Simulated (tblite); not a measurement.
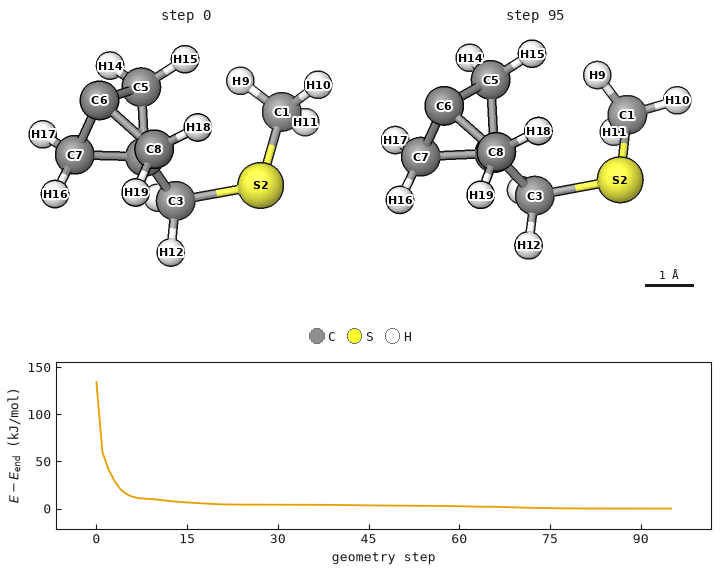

First and last geometry of a relaxation of C$_{7}$H$_{11}$S (multiplicity 2), with the history of the run. Style: ball-and-stick. Shown at a tilt.

These are results of tblite, GFN2-xTB geometry optimisation, gas phase, not measurements. 

> Read the history and describe the run.

It converged. The atom that moves furthest after the best rigid fit is an H atom (0.88 Å). By element the largest moves are H 0.88 Å, S 0.35 Å, C 0.25 Å. Among the contacts that change: C–C 1.415 → 1.514 Å, C–C 1.459 → 1.536 Å, C–C 1.486 → 1.536 Å, C–H 1.123 → 1.085 Å. Bond angles that change, for instance: C–S–C 114.2° → 99.8°, C–C–H 106.9° → 117.2°, C–C–H 108.5° → 117.4°. Among other motions, torsion angles change about C–S by about 45°. The energy falls by 134.3 kJ/mol in 95 geometry steps. Cost: 0.55 s on 1 thread of Arm Neoverse V2, on a shared host.
